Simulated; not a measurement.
**Run report: Hg2AsP3, geometry relaxation (part 1 of 2)**

The run: geometry relaxation of Hg2AsP3 (Immm, 6 atoms in the cell). Method and program: DFT, PBEsol, plane waves, PAW, no spin polarisation.

The structure was built on a prototype by a generator; it need not be a known phase. Figures and captions count atoms from 1; the log counts them from 0 in places.

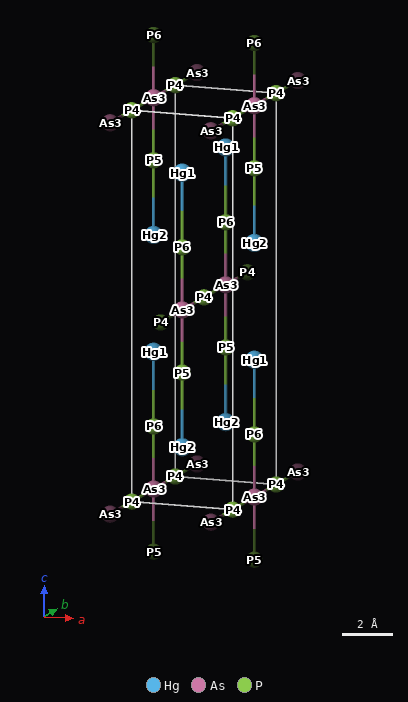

Figure 1. The starting structure (ball-and-stick view of the cell 2 times as large as that of the calculation, set on its symmetry axes, seen slightly off an axis; neighbours outside the cell are drawn fainter; atoms are numbered from 1 in the order of the input).

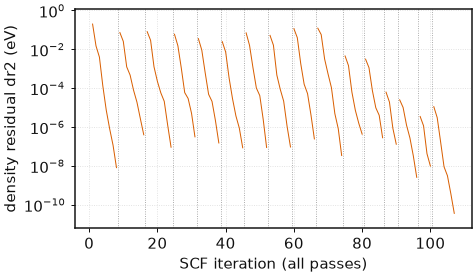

Figure 2. Convergence of the self-consistent field: density residual dr2 against the SCF iteration. The dotted lines part the SCF passes of the relaxation: geometry steps, rejected trials and re-solves on a re-selected basis. The 16 passes take 4 to 8 iterations each, 107 in all.

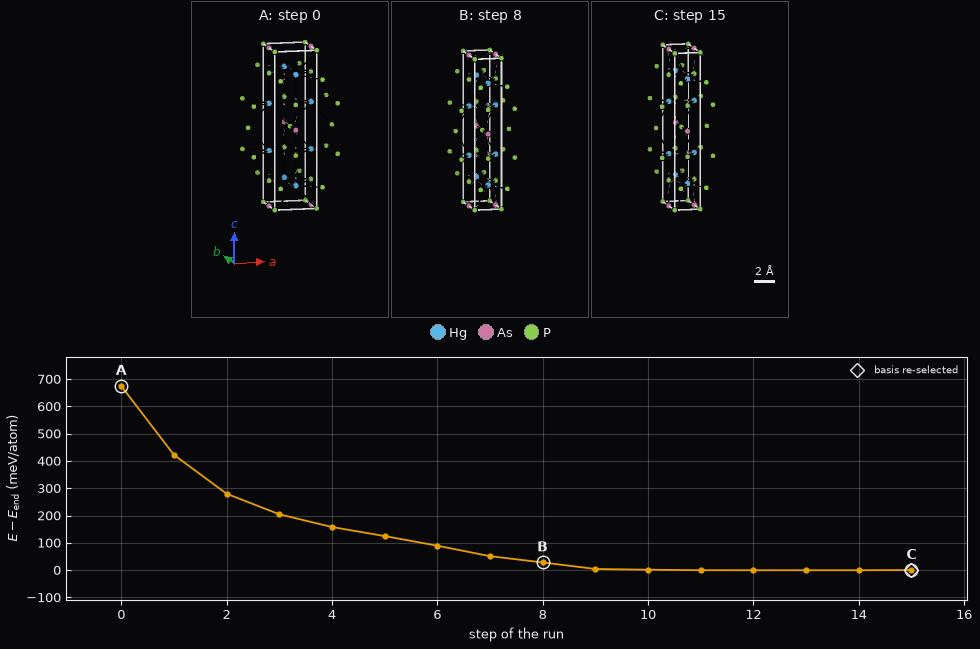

Figure 3. Frames of the relaxation (ball-and-stick view of the cell 2 times as large as that of the calculation, set on its symmetry axes, with bonded neighbours outside it, seen slightly off an axis) above the curves, on which the letters mark them (the first geometry is step 0 here and step 1 in the log).

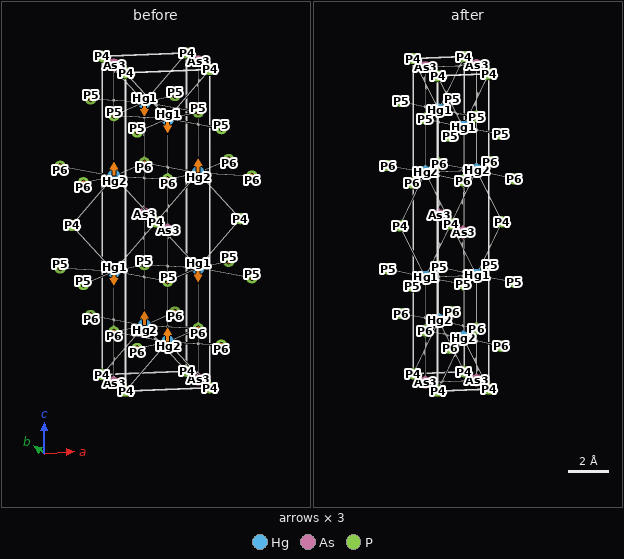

Figure 4. Before (left) and after (right) the relaxation, at one scale (ball-and-stick view of the cell 2 times as large as that of the calculation, set on its symmetry axes, with bonded neighbours outside it, seen slightly off an axis). The orange arrows give the displacements (without the part carried along by the change of the cell), magnified 3 times. The largest moves relative to the cell, 0.28 Å, are those of Hg1 and Hg2. By element the largest moves are Hg 0.28 Å, P 0.06 Å. As stays in place. The volume changes by −37.0 %, with a 4.347 → 2.640 Å (−39.3 %), b 5.059 → 5.301 Å (+4.8 %), c 16.205 → 16.051 Å (−1.0 %). Among the contacts that change: As3–As3 4.347 → 2.640 Å, Hg1–Hg1 4.347 → 2.640 Å, Hg1–P5 3.339 → 2.961 Å, Hg1–P6 3.093 → 2.727 Å. New bonds form: As3–As3 (4.35 → 2.64 Å), Hg1–Hg1 (4.35 → 2.64 Å), Hg2–Hg2 (4.35 → 2.64 Å). Among the angles that change: Hg1–P4–Hg1 83.9° → 52.6°, Hg1–P4–Hg2 96.1° → 127.4°, Hg1–P5–Hg1 98.5° → 127.0°. The space group stays Immm (No. 71). Over 14 geometry steps the energy falls by 675 meV per atom. The largest force component goes from 0.73 to 0.00022 eV/Å. The pressure goes from −10.53 to 0.00 GPa. A last SCF at the same geometry on a re-selected plane-wave basis shifts the energy by +0.6 meV per atom. (Atoms are counted from 1 in the order of the input.)

The input that produced these results follows, with the program's output.

Input:
```yaml
crystal:
  lattice:
    - [-2.17330916, 2.5292843, 8.10256945]
    - [2.17330916, -2.5292843, 8.10256945]
    - [2.17330916, 2.5292843, -8.10256945]
  atoms:
    - { symbol: Hg, position: [0.85083158, 0.35083158, 0.5] }
    - { symbol: Hg, position: [0.14916842, 0.64916842, 0.5] }
    - { symbol: As, position: [0.5, 0.0, 0.5] }
    - { symbol: P, position: [0.0, 0.0, 0.0] }
    - { symbol: P, position: [0.34002526, 0.84002526, 0.5] }
    - { symbol: P, position: [0.65997474, 0.15997474, 0.5] }
kpoints:
  mp_grid: { grid: [6, 6, 6] }
hamiltonian:
  xc: pbesol
scf:
  occupations: { method: fermi_dirac, width: 0.03 }
relax:
  f_tol: 0.01
  cell: {}
  max_steps: 120
```

Launch command:
```bash
dft run input.yaml --threads 2 --pin off --max-ram 2211MiB --backend cpu --events-out ev --progress --plain --runs-dir out
```

Output:
```
basis.fft_grid_basis auto: the FFT boxes are laid along the combinations [[1, 0, 1], [0, 1, 1], [0, 0, 1]] of the cell's own vectors, 5.059, 4.347 and 8.762 Å long. The dense box has 36×30×60 points. Along the cell's own vectors, as sized, it would have 60×60×60, 3.33 times as many. Of the 8 symmetry operations that the crystal satisfies within crystal.symmetry.tolerance (time reversal apart; of a slab, those that keep its plane) the dense box along the cell's own vectors carries 8, and the one as laid loses 6 of those. basis.fft_grid_basis: typed keeps the cell's own vectors: state it where this run's energies or levels are differenced outside the engine with another run's, or held beside a run that keeps those vectors.
Engine: dft, x86_64-unknown-linux-gnu
Pseudopotentials: kind: paw
Pseudopotential: Hg, paw, valence charge 20, recommended cutoff 420 eV (normal), Hg.paw
Pseudopotential: As, paw, valence charge 15, recommended cutoff 420 eV (normal), As.paw
Pseudopotential: P, paw, valence charge 5, recommended cutoff 420 eV (normal), P.paw
Functional definition: PBEsol
  exchange = pbesol_x
  correlation = pbesol_c
Crystal: 6 atoms, lattice volume = 178.157 Å³
Basis set: ecut = 420 eV, 3493 PW (Γ), FFT grids on a1+a3, a2+a3, a3, exchange–correlation on 72×60×120 points (8 copies of the dense FFT grid, shifted against one another)
Bands: 42, of which v1, the nominal top of the filled ones, is band 35 counted from 1 (34 counted from 0)
Symmetry: 8 space group operations
Space group: Immm (ITA 71), of the structure as read, at distance tolerance 5.6e-5 Å
k-points: 46 of 216
Non-local potential: Hg, projectors of the file, l = 0: 3, l = 1: 2, l = 2: 2, l = 3: 1
Non-local potential: As, projectors of the file, l = 0: 2, l = 1: 2, l = 2: 3, l = 3: 1
Non-local potential: P, projectors of the file, l = 0: 2, l = 1: 2, l = 2: 2
PAW form: soft (Blöchl's): semilocal exchange-correlation on the pseudo side does not see the compensation charge
PAW frozen core: Hg, regenerated for the run's functional, and the local potential with it (the file was generated under x = pbe(κ = 0.804, μ = 0.2195149727645171), c = pbe(β = 0.06672455060314922))
PAW frozen core: As, regenerated for the run's functional, and the local potential with it (the file was generated under x = pbe(κ = 0.804, μ = 0.2195149727645171), c = pbe(β = 0.06672455060314922))
PAW frozen core: P, regenerated for the run's functional, and the local potential with it (the file was generated under x = pbe(κ = 0.804, μ = 0.2195149727645171), c = pbe(β = 0.06672455060314922))
PAW one-centre angular grid: Hg, 590 points (default); XC on 64 Gauss nodes
PAW one-centre angular grid: As, 590 points (default); XC on 64 Gauss nodes
PAW one-centre angular grid: P, 110 points (default); XC on 64 Gauss nodes
Initial density: superposition of atomic densities (neutral atoms: chi_scale 0, normalization atom), corrected by the library's trained network
Initial wavefunctions: pseudopotential atomic-orbital guess
Functional: x = pbesol(κ = 0.804, μ = 0.12345679012345678), c = pbesol(β = 0.046)
SCF iter   1: F=—  HF=-34363.090694 eV  |F-HF|=—  |Δ(HF+E_count)|=         —  Δρ=6.17e-3  dr2=1.98e-1  ethr=1.77e-3  ⟨swp⟩=7.8  Hψ=7815  notcnv=0  defer=2
preconditioner: auto → LDOS  [metal: Δε(μ)=0.021 eV  Ē_g=7.335 eV  σ=0.030 eV  W_gap=0.17  n_scr=38 (ndim 8)  ℏωp=18.5 eV  f_vac=0.040  D(μ)=5.27/eV (n_scr^D=36)  β→1.0]
SCF iter   2: F=—  HF=-34363.060325 eV  |F-HF|=—  |Δ(HF+E_count)|=   3.04e-2  Δρ=2.39e-3  dr2=1.49e-2  ethr=2.83e-4  ⟨swp⟩=2.9  Hψ=3420  notcnv=0  defer=31
SCF iter   3: F=—  HF=-34363.059460 eV  |F-HF|=—  |Δ(HF+E_count)|=   8.65e-4  Δρ=1.40e-3  dr2=3.95e-3  ethr=2.14e-5  ⟨swp⟩=2.7  Hψ=3800  notcnv=0  defer=31
SCF iter   4: F=—  HF=-34363.058068 eV  |F-HF|=—  |Δ(HF+E_count)|=   1.39e-3  Δρ=2.55e-4  dr2=1.30e-4  ethr=5.64e-6  ⟨swp⟩=2.0  Hψ=3425  notcnv=0  defer=31
SCF iter   5: F=—  HF=-34363.058050 eV  |F-HF|=—  |Δ(HF+E_count)|=   1.86e-5  Δρ=5.81e-5  dr2=7.43e-6  ethr=1.86e-7  ⟨swp⟩=3.0  Hψ=4465  notcnv=0  defer=31
SCF iter   6: F=—  HF=-34363.058049 eV  |F-HF|=—  |Δ(HF+E_count)|=   6.42e-7  Δρ=1.99e-5  dr2=8.09e-7  ethr=1.06e-8  ⟨swp⟩=2.0  Hψ=3154  notcnv=0  defer=31
SCF iter   7: F=—  HF=-34363.058049 eV  |F-HF|=—  |Δ(HF+E_count)|=   5.75e-8  Δρ=6.30e-6  dr2=1.14e-7  ethr=1.43e-10  ⟨swp⟩=5.4  Hψ=7506  notcnv=0
SCF iter   8: F=-34363.058049 eV  HF=-34363.058049 eV  |F-HF|=1.97e-9  |Δ(HF+E_count)|=   4.93e-9  Δρ=1.78e-6  dr2=8.06e-9  ethr=1.43e-10  ⟨swp⟩=4.3  Hψ=6143  notcnv=0
SCF 1 converged in 8 iterations: F = -34363.058049 eV  dr2 = 8.06e-9
  greatest PAW one-centre occupation: 1.000 electrons in one spin orbital (limit 2), on the Hg atom at site 1 (counted from 0), in its partial waves of l = 0
relax step   1: F+E_penalty+E_count = -34363.05804881 eV  Δ(F+E_penalty+E_count) = +0.000e0 eV  max|allowed force component| = 7.259e-1 eV/Å  Δτ_max = 0.0000 Å  P = -10.529 GPa  Ω = 178.157 Å³  (8 SCF iters, dr2 threshold 1.00e-7 eV, accepted)
Crystal: 6 atoms, lattice volume = 153.997 Å³
Basis set: ecut = 420 eV, 2967 PW (Γ), FFT grids on a1+a3, a2+a3, a3, exchange–correlation on 72×60×120 points (8 copies of the dense FFT grid, shifted against one another)
Initial density: handed on by an earlier stage of this run
Initial wavefunctions: those handed on with the density
iter 1 solved again at ethr=9.86e-5 eV; its pass at ethr=3.10e-3 eV (dr2=6.90e-2 eV) is discarded
SCF iter   1: F=—  HF=-34364.590585 eV  |F-HF|=—  |Δ(HF+E_count)|=         —  Δρ=4.99e-3  dr2=7.23e-2  ethr=9.86e-5  ⟨swp⟩=2.2  Hψ=10926  notcnv=0
preconditioner: auto → Kerker (q_TF=auto, 2.392 Å⁻¹)  [metal: Δε(μ)=0.010 eV  Ē_g=7.812 eV  σ=0.030 eV  W_gap=0.09  n_scr=32 (ndim 8)  ℏωp=19.8 eV  f_vac=0.007  D(μ)=5.16/eV (n_scr^D=38)]
SCF iter   2: F=—  HF=-34364.577146 eV  |F-HF|=—  |Δ(HF+E_count)|=   1.34e-2  Δρ=2.71e-3  dr2=2.55e-2  ethr=9.86e-5  ⟨swp⟩=2.1  Hψ=2198  notcnv=0
SCF iter   3: F=—  HF=-34364.571769 eV  |F-HF|=—  |Δ(HF+E_count)|=   5.38e-3  Δρ=9.13e-4  dr2=1.24e-3  ethr=3.64e-5  ⟨swp⟩=2.7  Hψ=3176  notcnv=0
SCF iter   4: F=—  HF=-34364.571732 eV  |F-HF|=—  |Δ(HF+E_count)|=   3.65e-5  Δρ=4.64e-4  dr2=4.67e-4  ethr=1.76e-6  ⟨swp⟩=2.0  Hψ=3661  notcnv=0
SCF iter   5: F=—  HF=-34364.571581 eV  |F-HF|=—  |Δ(HF+E_count)|=   1.51e-4  Δρ=1.83e-4  dr2=7.87e-5  ethr=6.68e-7  ⟨swp⟩=2.0  Hψ=2996  notcnv=0
SCF iter   6: F=—  HF=-34364.571570 eV  |F-HF|=—  |Δ(HF+E_count)|=   1.17e-5  Δρ=9.80e-5  dr2=1.89e-5  ethr=1.12e-7  ⟨swp⟩=2.0  Hψ=3429  notcnv=0
SCF iter   7: F=—  HF=-34364.571566 eV  |F-HF|=—  |Δ(HF+E_count)|=   3.86e-6  Δρ=2.98e-5  dr2=2.67e-6  ethr=2.71e-8  ⟨swp⟩=2.0  Hψ=2748  notcnv=0
SCF iter   8: F=-34364.571565 eV  HF=-34364.571566 eV  |F-HF|=2.89e-7  |Δ(HF+E_count)|=   1.27e-7  Δρ=9.69e-6  dr2=3.95e-7  ethr=8.57e-10  ⟨swp⟩=5.0  Hψ=6697  notcnv=0
SCF 2 converged in 8 iterations: F = -34364.571565 eV  dr2 = 3.95e-7
[... from here on the iterations of each SCF are left out, up to the last one ...]
relax step   2: F+E_penalty+E_count = -34364.57156540 eV  Δ(F+E_penalty+E_count) = -1.514e0 eV  max|allowed force component| = 1.628e-1 eV/Å  Δτ_max = 0.0206 Å  P = -8.736 GPa  Ω = 153.997 Å³  energy of the carried Pulay correction = +3.483e-3 eV  (8 SCF iters, dr2 threshold 6.00e-7 eV, accepted)
Crystal: 6 atoms, lattice volume = 136.227 Å³
Basis set: ecut = 420 eV, 2677 PW (Γ), FFT grids on a1+a3, a2+a3, a3, exchange–correlation on 72×60×120 points (8 copies of the dense FFT grid, shifted against one another)
preconditioner: auto → Kerker (q_TF=auto, 2.442 Å⁻¹)  [metal: Δε(μ)=0.005 eV  Ē_g=8.312 eV  σ=0.030 eV  W_gap=0.04  n_scr=32 (ndim 8)  ℏωp=21.1 eV  f_vac=0.001  D(μ)=3.32/eV (n_scr^D=24)]
SCF 3 converged in 8 iterations: F = -34365.426952 eV  dr2 = 9.05e-8
relax step   3: F+E_penalty+E_count = -34365.42695180 eV  Δ(F+E_penalty+E_count) = -8.554e-1 eV  max|allowed force component| = 2.630e-1 eV/Å  Δτ_max = 0.0197 Å  P = -5.534 GPa  Ω = 136.227 Å³  energy of the carried Pulay correction = +6.388e-3 eV  (8 SCF iters, dr2 threshold 6.00e-7 eV, accepted)
Crystal: 6 atoms, lattice volume = 125.100 Å³
Basis set: ecut = 420 eV, 2429 PW (Γ), FFT grids on a1+a3, a2+a3, a3, exchange–correlation on 72×60×120 points (8 copies of the dense FFT grid, shifted against one another)
preconditioner: auto → Kerker (q_TF=auto, 2.477 Å⁻¹)  [metal: Δε(μ)=0.008 eV  Ē_g=8.681 eV  σ=0.030 eV  W_gap=0.07  n_scr=32 (ndim 8)  ℏωp=22.0 eV  f_vac=0.000  D(μ)=3.58/eV (n_scr^D=24)]
SCF 4 converged in 7 iterations: F = -34365.878351 eV  dr2 = 3.10e-7
relax step   4: F+E_penalty+E_count = -34365.87835138 eV  Δ(F+E_penalty+E_count) = -4.514e-1 eV  max|allowed force component| = 2.506e-1 eV/Å  Δτ_max = 0.0473 Å  P = -2.782 GPa  Ω = 125.100 Å³  energy of the carried Pulay correction = +8.382e-3 eV  (7 SCF iters, dr2 threshold 6.00e-7 eV, accepted)
Crystal: 6 atoms, lattice volume = 118.132 Å³
Basis set: ecut = 420 eV, 2307 PW (Γ), FFT grids on a1+a3, a2+a3, a3, exchange–correlation on 72×60×120 points (8 copies of the dense FFT grid, shifted against one another)
preconditioner: auto → Kerker (q_TF=auto, 2.500 Å⁻¹)  [metal: Δε(μ)=0.058 eV  Ē_g=8.934 eV  σ=0.030 eV  W_gap=0.44  n_scr=32 (ndim 8)  ℏωp=22.7 eV  f_vac=0.000  D(μ)=2.49/eV (n_scr^D=16)]
SCF 5 converged in 7 iterations: F = -34366.158511 eV  dr2 = 1.50e-7
relax step   5: F+E_penalty+E_count = -34366.15851143 eV  Δ(F+E_penalty+E_count) = -2.802e-1 eV  max|allowed force component| = 1.278e-1 eV/Å  Δτ_max = 0.0304 Å  P = -0.884 GPa  Ω = 118.132 Å³  energy of the carried Pulay correction = +9.706e-3 eV  (7 SCF iters, dr2 threshold 6.00e-7 eV, accepted)
Crystal: 6 atoms, lattice volume = 113.568 Å³
Basis set: ecut = 420 eV, 2223 PW (Γ), FFT grids on a1+a3, a2+a3, a3, exchange–correlation on 72×60×120 points (8 copies of the dense FFT grid, shifted against one another)
preconditioner: auto → Kerker (q_TF=auto, 2.517 Å⁻¹)  [metal: Δε(μ)=0.006 eV  Ē_g=9.098 eV  σ=0.030 eV  W_gap=0.05  n_scr=32 (ndim 8)  ℏωp=23.1 eV  f_vac=0.000  D(μ)=2.69/eV (n_scr^D=16)]
SCF 6 converged in 7 iterations: F = -34366.358003 eV  dr2 = 8.46e-8
relax step   6: F+E_penalty+E_count = -34366.35800279 eV  Δ(F+E_penalty+E_count) = -1.995e-1 eV  max|allowed force component| = 8.735e-2 eV/Å  Δτ_max = 0.0416 Å  P = +0.247 GPa  Ω = 113.568 Å³  energy of the carried Pulay correction = +1.061e-2 eV  (7 SCF iters, dr2 threshold 6.00e-7 eV, accepted)
Crystal: 6 atoms, lattice volume = 110.008 Å³
Basis set: ecut = 420 eV, 2147 PW (Γ), FFT grids on a1+a3, a2+a3, a3, exchange–correlation on 72×60×120 points (8 copies of the dense FFT grid, shifted against one another)
preconditioner: auto → Kerker (q_TF=auto, 2.530 Å⁻¹)  [metal: Δε(μ)=0.056 eV  Ē_g=9.237 eV  σ=0.030 eV  W_gap=0.42  n_scr=30 (ndim 8)  ℏωp=23.5 eV  f_vac=0.000  D(μ)=2.17/eV (n_scr^D=12)]
SCF 7 converged in 7 iterations: F = -34366.569602 eV  dr2 = 8.76e-8
relax step   7: F+E_penalty+E_count = -34366.56960247 eV  Δ(F+E_penalty+E_count) = -2.116e-1 eV  max|allowed force component| = 1.701e-1 eV/Å  Δτ_max = 0.0439 Å  P = +1.569 GPa  Ω = 110.008 Å³  energy of the carried Pulay correction = +1.133e-2 eV  (7 SCF iters, dr2 threshold 6.00e-7 eV, accepted)
Crystal: 6 atoms, lattice volume = 107.154 Å³
Basis set: ecut = 420 eV, 2097 PW (Γ), FFT grids on a1+a3, a2+a3, a3, exchange–correlation on 72×60×120 points (8 copies of the dense FFT grid, shifted against one another)
preconditioner: auto → Kerker (q_TF=auto, 2.541 Å⁻¹)  [metal: Δε(μ)=0.034 eV  Ē_g=9.364 eV  σ=0.030 eV  W_gap=0.27  n_scr=30 (ndim 8)  ℏωp=23.8 eV  f_vac=0.000  D(μ)=2.44/eV (n_scr^D=12)]
SCF 8 converged in 7 iterations: F = -34366.799778 eV  dr2 = 9.30e-8
relax step   8: F+E_penalty+E_count = -34366.79977778 eV  Δ(F+E_penalty+E_count) = -2.302e-1 eV  max|allowed force component| = 2.061e-1 eV/Å  Δτ_max = 0.0570 Å  P = +2.863 GPa  Ω = 107.154 Å³  energy of the carried Pulay correction = +1.192e-2 eV  (7 SCF iters, dr2 threshold 6.00e-7 eV, accepted)
Crystal: 6 atoms, lattice volume = 109.249 Å³
Basis set: ecut = 420 eV, 2165 PW (Γ), FFT grids on a1+a3, a2+a3, a3, exchange–correlation on 72×60×120 points (8 copies of the dense FFT grid, shifted against one another)
preconditioner: auto → Kerker (q_TF=auto, 2.533 Å⁻¹)  [metal: Δε(μ)=0.042 eV  Ē_g=9.330 eV  σ=0.030 eV  W_gap=0.32  n_scr=24 (ndim 8)  ℏωp=23.6 eV  f_vac=0.000  D(μ)=3.30/eV (n_scr^D=16)]
SCF 9 converged in 7 iterations: F = -34366.937621 eV  dr2 = 2.42e-7
relax step   9: F+E_penalty+E_count = -34366.93762146 eV  Δ(F+E_penalty+E_count) = -1.378e-1 eV  max|allowed force component| = 3.193e-1 eV/Å  Δτ_max = 0.0546 Å  P = +1.385 GPa  Ω = 109.249 Å³  energy of the carried Pulay correction = +1.149e-2 eV  (7 SCF iters, dr2 threshold 6.00e-7 eV, accepted)
Crystal: 6 atoms, lattice volume = 111.302 Å³
Basis set: ecut = 420 eV, 2163 PW (Γ), FFT grids on a1+a3, a2+a3, a3, exchange–correlation on 72×60×120 points (8 copies of the dense FFT grid, shifted against one another)
preconditioner: auto → Kerker (q_TF=auto, 2.525 Å⁻¹)  [metal: Δε(μ)=0.024 eV  Ē_g=9.301 eV  σ=0.030 eV  W_gap=0.20  n_scr=28 (ndim 8)  ℏωp=23.3 eV  f_vac=0.000  D(μ)=2.88/eV (n_scr^D=12)]
SCF 10 converged in 8 iterations: F = -34367.081069 eV  dr2 = 3.38e-8
relax step  10: F+E_penalty+E_count = -34367.08106909 eV  Δ(F+E_penalty+E_count) = -1.434e-1 eV  max|allowed force component| = 9.544e-2 eV/Å  Δτ_max = 0.0386 Å  P = +0.930 GPa  Ω = 111.302 Å³  energy of the carried Pulay correction = +1.107e-2 eV  (8 SCF iters, dr2 threshold 6.00e-7 eV, accepted)
```

Cost: the PBEsol relaxation behind this (6 atoms in its input) took 2.7 min of wall time on 2 threads of Intel Xeon Platinum 8259CL (Skylake/Cascade Lake), with a peak memory of 0.68 GiB. The host was shared, and the program was a development build.
